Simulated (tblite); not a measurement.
# C3H5BrOSi: geometry relaxation (part 2 of 2)

The same run, continued: C3H5BrOSi, SMILES O[Si@H]1CC=C1Br; GFN2-xTB geometry optimisation, gas phase (tblite 0.8.0). It belongs to a series of runs on one base structure; here: ring closed by a new C-Si bond.

Geometry of the input (Å):
```
O  2.2467  0.0150  0.2666
Si 0.8024  -0.1200  -0.6562
C  -0.4738  -1.1263  0.1823
C  -1.3066  0.0754  0.4361
C  -0.5253  0.9880  -0.0932
Br -0.7546  2.8872  -0.2548
H  2.3778  0.9283  0.6136
H  0.9829  -0.2850  -2.0790
H  -0.1053  -1.6371  1.1054
H  -0.9517  -1.8761  -0.4953
H  -2.2871  0.1535  0.9484
```

**Trajectory as extended XYZ, continued**
```
11
Properties=species:S:1:pos:R:3:forces:R:3 step=36 energy=-512.53722
O     2.3564    0.2171   -0.0769   -0.0570  -0.0310   0.0510
Si    0.8696   -0.0604   -0.6527   -0.0030   0.0130  -0.0510
C    -0.4730   -1.1384    0.2279    0.0060  -0.0090   0.0090
C    -1.3098    0.1009    0.4126   -0.0060   0.0000   0.0250
C    -0.5605    1.0731   -0.1073    0.0090  -0.0210  -0.0060
Br   -1.0281    2.9226   -0.2063   -0.0030   0.0270  -0.0150
H     2.5273    0.5830    0.7895   -0.0070  -0.0370  -0.0330
H     1.1018   -0.3366   -2.0543    0.0550   0.0490  -0.0340
H    -0.2173   -1.6229    1.1688    0.0230   0.0220   0.0280
H    -0.9746   -1.8811   -0.3907    0.0130  -0.0150   0.0070
H    -2.2862    0.1454    0.8634   -0.0280   0.0010   0.0170
11
Properties=species:S:1:pos:R:3:forces:R:3 step=37 energy=-512.53876
O     2.3527    0.2153   -0.0743   -0.0720  -0.0420   0.0090
Si    0.8679   -0.0600   -0.6583    0.0000  -0.0060  -0.0210
C    -0.4720   -1.1411    0.2291   -0.0100   0.0110   0.0080
C    -1.3107    0.0980    0.4161    0.0020   0.0450  -0.0160
C    -0.5625    1.0697   -0.1071    0.0200   0.0100  -0.0220
Br   -1.0223    2.9242   -0.2100   -0.0080  -0.0230  -0.0040
H     2.5214    0.5804    0.7923   -0.0100  -0.0290  -0.0140
H     1.1053   -0.3271   -2.0628    0.0420   0.0480   0.0120
H    -0.2141   -1.6215    1.1725    0.0250   0.0210  -0.0090
H    -0.9723   -1.8860   -0.3889    0.0140   0.0010   0.0320
H    -2.2879    0.1508    0.8654   -0.0050  -0.0370   0.0240
11
Properties=species:S:1:pos:R:3:forces:R:3 step=39 energy=-512.54026
O     2.3458    0.2128   -0.0746   -0.0260  -0.0540  -0.0150
Si    0.8650   -0.0629   -0.6649   -0.0320  -0.0230  -0.0060
C    -0.4732   -1.1446    0.2311   -0.0040   0.0410  -0.0040
C    -1.3112    0.0972    0.4174    0.0020   0.0330  -0.0250
C    -0.5625    1.0660   -0.1104   -0.0030   0.0300  -0.0210
Br   -1.0177    2.9223   -0.2123   -0.0090  -0.0300  -0.0040
H     2.5108    0.5746    0.7928    0.0040  -0.0100   0.0380
H     1.1187   -0.3066   -2.0703    0.0170   0.0200   0.0120
H    -0.2110   -1.6197    1.1769    0.0270   0.0330  -0.0320
H    -0.9720   -1.8956   -0.3814    0.0020   0.0260   0.0370
H    -2.2873    0.1591    0.8698    0.0220  -0.0670   0.0200
11
Properties=species:S:1:pos:R:3:forces:R:3 step=40 energy=-512.54092
O     2.3418    0.2105   -0.0741    0.0050  -0.0490  -0.0050
Si    0.8632   -0.0649   -0.6679   -0.0330  -0.0160   0.0020
C    -0.4739   -1.1449    0.2318    0.0040   0.0430  -0.0110
C    -1.3112    0.0980    0.4171    0.0000   0.0100  -0.0160
C    -0.5621    1.0652   -0.1127   -0.0210   0.0270  -0.0160
Br   -1.0157    2.9202   -0.2134   -0.0130  -0.0060  -0.0080
H     2.5063    0.5720    0.7934    0.0030  -0.0120   0.0380
H     1.1244   -0.2972   -2.0731    0.0080   0.0050   0.0000
H    -0.2089   -1.6178    1.1779    0.0280   0.0360  -0.0270
H    -0.9721   -1.8985   -0.3773   -0.0100   0.0260   0.0290
H    -2.2863    0.1602    0.8723    0.0290  -0.0640   0.0140
11
Properties=species:S:1:pos:R:3:forces:R:3 step=42 energy=-512.54228
O     2.3339    0.2029   -0.0702    0.0470  -0.0180   0.0520
Si    0.8587   -0.0676   -0.6741    0.0150   0.0280   0.0160
C    -0.4736   -1.1417    0.2323    0.0150   0.0030  -0.0210
C    -1.3113    0.1002    0.4163    0.0030  -0.0290   0.0050
C    -0.5629    1.0656   -0.1175   -0.0400   0.0060  -0.0110
Br   -1.0120    2.9172   -0.2176   -0.0290   0.0600  -0.0150
H     2.4993    0.5647    0.7987   -0.0220  -0.0420  -0.0290
H     1.1296   -0.2832   -2.0795   -0.0020  -0.0120  -0.0080
H    -0.2012   -1.6103    1.1779    0.0260   0.0290  -0.0040
H    -0.9713   -1.8996   -0.3697   -0.0380   0.0000   0.0050
H    -2.2838    0.1544    0.8774    0.0250  -0.0250   0.0080
11
Properties=species:S:1:pos:R:3:forces:R:3 step=44 energy=-512.54378
O     2.3311    0.1951   -0.0667    0.0270   0.0160   0.1040
Si    0.8558   -0.0642   -0.6785    0.0660   0.0610  -0.0050
C    -0.4703   -1.1358    0.2314    0.0170  -0.0500  -0.0160
C    -1.3118    0.1014    0.4158    0.0150  -0.0130   0.0060
C    -0.5686    1.0687   -0.1219   -0.0150  -0.0100  -0.0120
Br   -1.0132    2.9204   -0.2250   -0.0440   0.0630  -0.0100
H     2.4943    0.5468    0.8088   -0.0380  -0.0700  -0.1070
H     1.1285   -0.2767   -2.0853   -0.0040  -0.0050   0.0210
H    -0.1889   -1.5981    1.1769    0.0180   0.0100   0.0140
H    -0.9699   -1.8972   -0.3633   -0.0380  -0.0250  -0.0060
H    -2.2817    0.1421    0.8818   -0.0040   0.0220   0.0130
11
Properties=species:S:1:pos:R:3:forces:R:3 step=45 energy=-512.54478
O     2.3312    0.1907   -0.0660   -0.0010   0.0250   0.1060
Si    0.8550   -0.0598   -0.6811    0.0660   0.0580  -0.0240
C    -0.4676   -1.1327    0.2306    0.0160  -0.0580  -0.0100
C    -1.3122    0.1017    0.4155    0.0220   0.0070   0.0020
C    -0.5735    1.0711   -0.1253    0.0080  -0.0120  -0.0110
Br   -1.0172    2.9246   -0.2304   -0.0460   0.0310  -0.0040
H     2.4900    0.5299    0.8153   -0.0300  -0.0680  -0.1130
H     1.1296   -0.2718   -2.0882   -0.0080   0.0010   0.0340
H    -0.1799   -1.5893    1.1769    0.0100  -0.0010   0.0130
H    -0.9697   -1.8972   -0.3582   -0.0220  -0.0250  -0.0060
H    -2.2803    0.1355    0.8849   -0.0160   0.0420   0.0120
11
Properties=species:S:1:pos:R:3:forces:R:3 step=47 energy=-512.54606
O     2.3322    0.1878   -0.0684   -0.0310   0.0110   0.0580
Si    0.8553   -0.0524   -0.6852    0.0010   0.0100  -0.0260
C    -0.4641   -1.1314    0.2299    0.0100  -0.0070  -0.0020
C    -1.3121    0.1019    0.4147    0.0190   0.0150   0.0010
C    -0.5793    1.0734   -0.1311    0.0250  -0.0010   0.0000
Br   -1.0267    2.9299   -0.2371   -0.0380  -0.0330   0.0020
H     2.4813    0.5005    0.8225    0.0110  -0.0310  -0.0350
H     1.1357   -0.2602   -2.0905   -0.0100  -0.0020   0.0100
H    -0.1683   -1.5783    1.1791    0.0000  -0.0070  -0.0060
H    -0.9702   -1.9021   -0.3489    0.0150   0.0030   0.0010
H    -2.2784    0.1336    0.8893   -0.0010   0.0420  -0.0030
11
Properties=species:S:1:pos:R:3:forces:R:3 step=49 energy=-512.54659
O     2.3310    0.1904   -0.0701   -0.0230  -0.0060   0.0210
Si    0.8552   -0.0493   -0.6883   -0.0260  -0.0220   0.0040
C    -0.4620   -1.1316    0.2301    0.0030   0.0290   0.0020
C    -1.3109    0.1025    0.4141    0.0050  -0.0020   0.0080
C    -0.5796    1.0736   -0.1341    0.0050   0.0090   0.0080
Br   -1.0331    2.9285   -0.2400   -0.0330  -0.0280   0.0000
H     2.4770    0.4830    0.8267    0.0280  -0.0080   0.0170
H     1.1378   -0.2527   -2.0917   -0.0050  -0.0100  -0.0300
H    -0.1639   -1.5745    1.1809    0.0020  -0.0050  -0.0140
H    -0.9689   -1.9057   -0.3439    0.0210   0.0180  -0.0020
H    -2.2772    0.1383    0.8903    0.0230   0.0240  -0.0130
11
Properties=species:S:1:pos:R:3:forces:R:3 step=50 energy=-512.54703
O     2.3292    0.1912   -0.0700   -0.0140  -0.0150  -0.0080
Si    0.8546   -0.0463   -0.6911   -0.0250  -0.0380   0.0250
C    -0.4598   -1.1303    0.2302   -0.0040   0.0390   0.0070
C    -1.3098    0.1035    0.4140   -0.0030  -0.0100   0.0100
C    -0.5801    1.0746   -0.1361   -0.0110   0.0140   0.0100
Br   -1.0407    2.9268   -0.2427   -0.0290  -0.0090  -0.0030
H     2.4757    0.4676    0.8312    0.0300   0.0050   0.0430
H     1.1383   -0.2488   -2.0933    0.0000  -0.0110  -0.0490
H    -0.1592   -1.5705    1.1814    0.0050  -0.0060  -0.0120
H    -0.9667   -1.9067   -0.3404    0.0190   0.0200  -0.0080
H    -2.2760    0.1415    0.8908    0.0330   0.0130  -0.0150
11
Properties=species:S:1:pos:R:3:forces:R:3 step=52 energy=-512.54767
O     2.3247    0.1863   -0.0651   -0.0070  -0.0360  -0.1430
Si    0.8526   -0.0382   -0.6966    0.0200  -0.0450   0.0420
C    -0.4538   -1.1229    0.2296   -0.0160   0.0130   0.0200
C    -1.3067    0.1070    0.4150   -0.0120  -0.0050   0.0000
C    -0.5829    1.0801   -0.1390   -0.0240   0.0140  -0.0020
Br   -1.0693    2.9233   -0.2487   -0.0130   0.0350  -0.0110
H     2.4809    0.4308    0.8412    0.0210   0.0360   0.1390
H     1.1390   -0.2489   -2.0973    0.0010   0.0070  -0.0370
H    -0.1463   -1.5595    1.1796    0.0070  -0.0190   0.0090
H    -0.9602   -1.9025   -0.3358    0.0060   0.0050  -0.0200
H    -2.2725    0.1471    0.8912    0.0160  -0.0060   0.0040
11
Properties=species:S:1:pos:R:3:forces:R:3 step=53 energy=-512.54803
O     2.3258    0.1893   -0.0678    0.0140  -0.0050   0.0000
Si    0.8528   -0.0380   -0.6959    0.0100  -0.0340   0.0170
C    -0.4535   -1.1224    0.2303   -0.0090   0.0040   0.0160
C    -1.3069    0.1071    0.4147   -0.0080   0.0030  -0.0010
C    -0.5838    1.0807   -0.1391   -0.0100   0.0060  -0.0060
Br   -1.0700    2.9243   -0.2497   -0.0140   0.0270  -0.0100
H     2.4808    0.4256    0.8441    0.0030   0.0020   0.0030
H     1.1375   -0.2489   -2.0979   -0.0010   0.0090  -0.0210
H    -0.1457   -1.5588    1.1803    0.0030  -0.0170   0.0070
H    -0.9591   -1.9024   -0.3355    0.0090   0.0090  -0.0160
H    -2.2725    0.1463    0.8906    0.0030  -0.0040   0.0100
11
Properties=species:S:1:pos:R:3:forces:R:3 step=55 energy=-512.54819
O     2.3275    0.1883   -0.0681    0.0060  -0.0030   0.0110
Si    0.8535   -0.0405   -0.6939    0.0070  -0.0040  -0.0050
C    -0.4549   -1.1225    0.2310    0.0020  -0.0060   0.0060
C    -1.3077    0.1072    0.4149    0.0010   0.0090  -0.0010
C    -0.5839    1.0810   -0.1379    0.0050  -0.0030  -0.0110
Br   -1.0700    2.9261   -0.2482   -0.0080   0.0030  -0.0090
H     2.4840    0.4328    0.8417   -0.0010  -0.0030  -0.0100
H     1.1378   -0.2525   -2.0973   -0.0070   0.0130   0.0080
H    -0.1482   -1.5619    1.1801   -0.0040  -0.0130   0.0050
H    -0.9594   -1.9005   -0.3388    0.0050   0.0070  -0.0070
H    -2.2732    0.1452    0.8903   -0.0050   0.0020   0.0120
11
Properties=species:S:1:pos:R:3:forces:R:3 step=57 energy=-512.54828
O     2.3276    0.1871   -0.0673    0.0040  -0.0070  -0.0060
Si    0.8539   -0.0414   -0.6941   -0.0010   0.0130   0.0020
C    -0.4546   -1.1220    0.2320    0.0050  -0.0010  -0.0010
C    -1.3075    0.1082    0.4151    0.0050  -0.0010   0.0040
C    -0.5840    1.0815   -0.1392   -0.0010  -0.0040  -0.0060
Br   -1.0744    2.9265   -0.2496    0.0010  -0.0100  -0.0110
H     2.4849    0.4294    0.8426   -0.0010   0.0000   0.0030
H     1.1379   -0.2510   -2.0980   -0.0060   0.0100   0.0110
H    -0.1475   -1.5627    1.1806   -0.0100  -0.0070   0.0000
H    -0.9582   -1.8994   -0.3394    0.0000   0.0050  -0.0020
H    -2.2728    0.1464    0.8915    0.0050   0.0020   0.0060
11
Properties=species:S:1:pos:R:3:forces:R:3 step=58 energy=-512.54832
O     2.3276    0.1870   -0.0670    0.0030  -0.0090  -0.0120
Si    0.8542   -0.0413   -0.6945   -0.0050   0.0160   0.0070
C    -0.4540   -1.1218    0.2325    0.0050   0.0040  -0.0030
C    -1.3071    0.1086    0.4151    0.0060  -0.0070   0.0070
C    -0.5841    1.0816   -0.1405   -0.0060  -0.0030  -0.0010
Br   -1.0763    2.9263   -0.2512    0.0030  -0.0120  -0.0120
H     2.4843    0.4258    0.8438    0.0000   0.0020   0.0080
H     1.1372   -0.2489   -2.0986   -0.0030   0.0080   0.0060
H    -0.1468   -1.5627    1.1810   -0.0120  -0.0030  -0.0020
H    -0.9573   -1.8991   -0.3391   -0.0020   0.0040  -0.0020
H    -2.2723    0.1472    0.8924    0.0100   0.0010   0.0020
11
Properties=species:S:1:pos:R:3:forces:R:3 step=60 energy=-512.54841
O     2.3278    0.1865   -0.0663   -0.0020  -0.0090  -0.0150
Si    0.8546   -0.0402   -0.6947   -0.0060   0.0100   0.0090
C    -0.4524   -1.1213    0.2333    0.0000   0.0050  -0.0030
C    -1.3061    0.1090    0.4155    0.0040  -0.0090   0.0090
C    -0.5848    1.0814   -0.1431   -0.0080   0.0020   0.0120
Br   -1.0787    2.9254   -0.2558    0.0020  -0.0090  -0.0130
H     2.4820    0.4185    0.8467    0.0050   0.0050   0.0120
H     1.1346   -0.2435   -2.0995    0.0050   0.0020  -0.0030
H    -0.1456   -1.5630    1.1817   -0.0100   0.0010  -0.0030
H    -0.9556   -1.8984   -0.3386   -0.0030   0.0030  -0.0030
H    -2.2704    0.1483    0.8947    0.0120  -0.0020  -0.0020
11
Properties=species:S:1:pos:R:3:forces:R:3 step=62 energy=-512.54851
O     2.3288    0.1839   -0.0657   -0.0060   0.0000  -0.0070
Si    0.8546   -0.0389   -0.6936    0.0020  -0.0010  -0.0030
C    -0.4516   -1.1209    0.2338   -0.0030  -0.0040  -0.0020
C    -1.3053    0.1088    0.4171    0.0000   0.0020   0.0020
C    -0.5859    1.0813   -0.1438    0.0050   0.0040   0.0150
Br   -1.0798    2.9243   -0.2602   -0.0030  -0.0010  -0.0110
H     2.4822    0.4179    0.8470    0.0080   0.0030   0.0070
H     1.1334   -0.2405   -2.0990    0.0060   0.0010  -0.0010
H    -0.1474   -1.5651    1.1817   -0.0010   0.0010  -0.0010
H    -0.9548   -1.8963   -0.3403   -0.0060   0.0000  -0.0040
H    -2.2687    0.1483    0.8969   -0.0020  -0.0040   0.0050
11
Properties=species:S:1:pos:R:3:forces:R:3 step=63 energy=-512.54854
O     2.3292    0.1823   -0.0656   -0.0040   0.0050   0.0010
Si    0.8546   -0.0389   -0.6930    0.0030  -0.0040  -0.0060
C    -0.4519   -1.1209    0.2339   -0.0030  -0.0060  -0.0020
C    -1.3051    0.1087    0.4179   -0.0020   0.0050  -0.0010
C    -0.5861    1.0813   -0.1431    0.0100   0.0030   0.0120
Br   -1.0803    2.9240   -0.2610   -0.0030   0.0010  -0.0100
H     2.4836    0.4204    0.8460    0.0050  -0.0010   0.0000
H     1.1342   -0.2408   -2.0984    0.0030   0.0020   0.0010
H    -0.1490   -1.5663    1.1815    0.0020   0.0000  -0.0010
H    -0.9551   -1.8952   -0.3417   -0.0060  -0.0010  -0.0030
H    -2.2685    0.1480    0.8976   -0.0060  -0.0040   0.0070
11
Properties=species:S:1:pos:R:3:forces:R:3 step=65 energy=-512.54857
O     2.3294    0.1809   -0.0657    0.0030   0.0100   0.0100
Si    0.8546   -0.0392   -0.6926    0.0010  -0.0030  -0.0010
C    -0.4525   -1.1211    0.2338   -0.0030  -0.0010  -0.0020
C    -1.3051    0.1089    0.4186   -0.0030   0.0010   0.0000
C    -0.5856    1.0816   -0.1416    0.0070  -0.0010   0.0060
Br   -1.0817    2.9237   -0.2618    0.0000   0.0010  -0.0080
H     2.4859    0.4233    0.8446    0.0010  -0.0040  -0.0080
H     1.1358   -0.2413   -2.0977    0.0000   0.0020   0.0010
H    -0.1508   -1.5677    1.1813    0.0040  -0.0010  -0.0040
H    -0.9560   -1.8942   -0.3434   -0.0060  -0.0020   0.0010
H    -2.2686    0.1479    0.8984   -0.0030  -0.0020   0.0050
11
Properties=species:S:1:pos:R:3:forces:R:3 step=66 energy=-512.54859
O     2.3294    0.1808   -0.0656    0.0060   0.0100   0.0100
Si    0.8547   -0.0392   -0.6926   -0.0010  -0.0020   0.0040
C    -0.4526   -1.1212    0.2338   -0.0030   0.0020  -0.0020
C    -1.3051    0.1091    0.4188   -0.0020  -0.0020   0.0020
C    -0.5851    1.0818   -0.1409    0.0010  -0.0020   0.0030
Br   -1.0827    2.9234   -0.2631    0.0020   0.0010  -0.0060
H     2.4866    0.4230    0.8447   -0.0010  -0.0050  -0.0090
H     1.1362   -0.2407   -2.0976    0.0000   0.0010  -0.0010
H    -0.1510   -1.5681    1.1812    0.0030  -0.0020  -0.0060
H    -0.9565   -1.8939   -0.3438   -0.0050   0.0000   0.0020
H    -2.2685    0.1479    0.8991    0.0010  -0.0010   0.0010
11
Properties=species:S:1:pos:R:3:forces:R:3 step=68 energy=-512.54862
O     2.3295    0.1818   -0.0654    0.0020   0.0050   0.0040
Si    0.8549   -0.0389   -0.6925   -0.0020   0.0000   0.0050
C    -0.4525   -1.1213    0.2337   -0.0020   0.0040   0.0010
C    -1.3048    0.1092    0.4193    0.0010  -0.0030   0.0060
C    -0.5846    1.0819   -0.1401   -0.0060  -0.0020  -0.0030
Br   -1.0838    2.9228   -0.2670    0.0030   0.0000  -0.0010
H     2.4864    0.4195    0.8460    0.0000  -0.0020  -0.0040
H     1.1355   -0.2381   -2.0979    0.0020  -0.0010  -0.0020
H    -0.1504   -1.5684    1.1808    0.0030  -0.0030  -0.0050
H    -0.9570   -1.8937   -0.3436   -0.0020   0.0020   0.0020
H    -2.2678    0.1478    0.9007    0.0030   0.0000  -0.0030
```

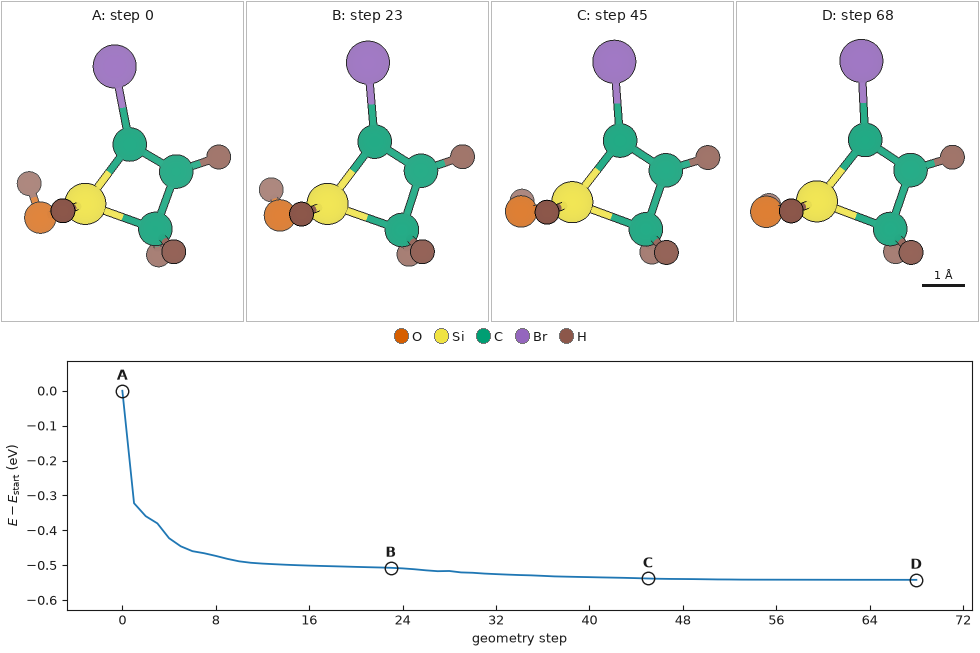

**Figure 1.** Frames of the relaxation (ball-and-stick view, seen on its broad side) above the curves, on which the letters mark them (steps are counted from 0).

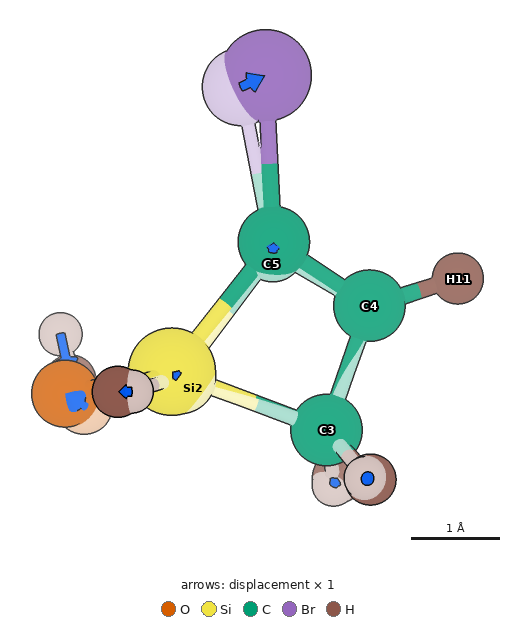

**Figure 2.** Start (faint) and end (solid) with the displacements as blue arrows, at true length (ball-and-stick view, seen on its broad side). The two geometries are laid on each other by the best rigid fit. The energy falls by 0.542 eV in 68 geometry steps. Largest force component: 4.3 eV/Å at the start, 0.006 eV/Å at the end. The largest move after the best rigid fit is that of H7, 0.58 Å. By element the largest moves are H 0.58 Å, O 0.38 Å, Br 0.33 Å, C 0.12 Å, Si 0.10 Å. Distances before and after: Si2–C3 1.829 → 1.934 Å, O1–Si2 1.719 → 1.618 Å, Si2–C5 1.819 → 1.906 Å, C4–H11 1.109 → 1.077 Å. Among the angles that change: O1–Si2–H8 115.7° → 102.6°, Si2–O1–H7 111.9° → 123.6°, O1–Si2–C3 112.5° → 120.5°. (Atoms are counted from 1 in the order of the input.)

The GFN2-xTB geometry optimisation behind this (11 atoms in its input) needed 0.63 s (wall time) on one thread of Arm Neoverse N1, with a peak memory of 0.18 GiB. The host was shared, so the time is rough.
